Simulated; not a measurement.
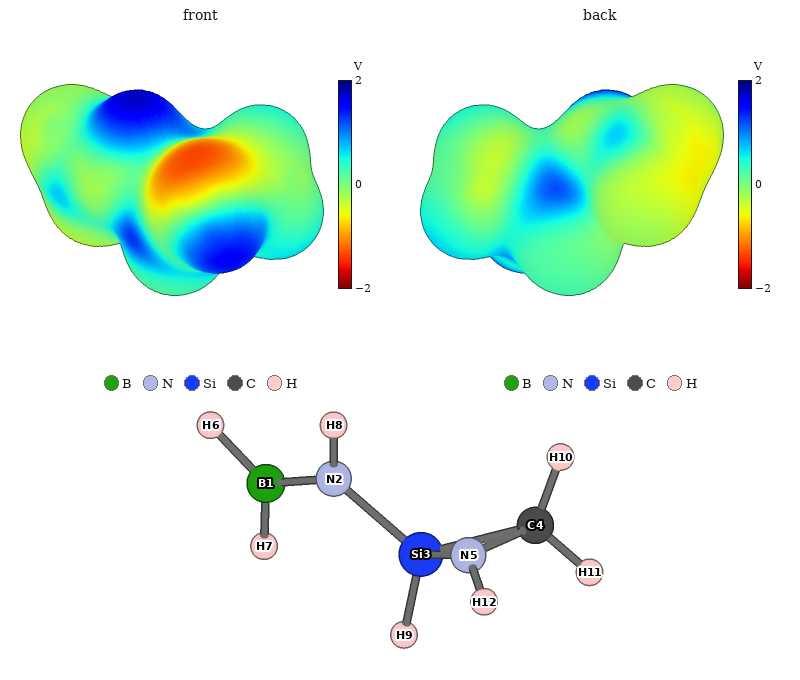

*CH₇BN₂Si (SMILES BN[SiH]1CN1). The electrostatic potential painted on the density surface at 0.002 e/bohr³, seen from the front and from behind; red is negative and blue positive. The bare structure is drawn below in the same view.*

The calculation used an electronic-structure code, RKS B3LYP/def2-SVP.

Input file:

```
crystal:
  periodic: [false, false, false]
  atoms:
    - { symbol: B, position_ang: [-0.6886, -2.0488, 1.0954] }
    - { symbol: "N", position_ang: [0.4087, -1.0674, 0.7507] }
    - { symbol: Si, position_ang: [-0.1756, 0.0174, -0.5786] }
    - { symbol: C, position_ang: [0.2998, 1.7983, -0.3053] }
    - { symbol: "N", position_ang: [1.2532, 1.1145, -1.0633] }
    - { symbol: H, position_ang: [-1.7654, -1.5625, 1.4841] }
    - { symbol: H, position_ang: [-0.5549, -3.1697, 1.0082] }
    - { symbol: H, position_ang: [0.6144, -0.4556, 1.5899] }
    - { symbol: H, position_ang: [-0.6342, -0.5892, -1.7601] }
    - { symbol: H, position_ang: [0.5641, 2.0575, 0.7443] }
    - { symbol: H, position_ang: [-0.3815, 2.503, -0.8882] }
    - { symbol: H, position_ang: [1.137, 1.3473, -2.0429] }
basis:
  gaussian: { orbitals: def2-SVP }
hamiltonian:
  xc: b3lyp
relax:
  f_tol: 0.015
  max_steps: 40
output:
  orbitals: {}
```

Command:

```sh
dft run input.yaml --threads 2 --pin off --max-ram 3072MiB --backend cpu --events-out ev --progress --plain --runs-dir out
```

The fields are those of the run's last geometry, not of the input's.

**Which sites attract a positive test charge, and which a negative one?**

A positive charge is drawn to the negative regions and a negative charge to the positive ones. The most negative region (about −1.3 V) lies over N5, the most positive (about +1.7 V) over H8. N5 is a likely acceptor of a hydrogen bond.

The B3LYP/def2-SVP relaxation behind this (12 atoms in its input) took 71 s on 2 threads of AMD EPYC 7R13 (Zen 3), with a peak memory of 0.25 GiB. The host was shared with other jobs. The program was a development build.
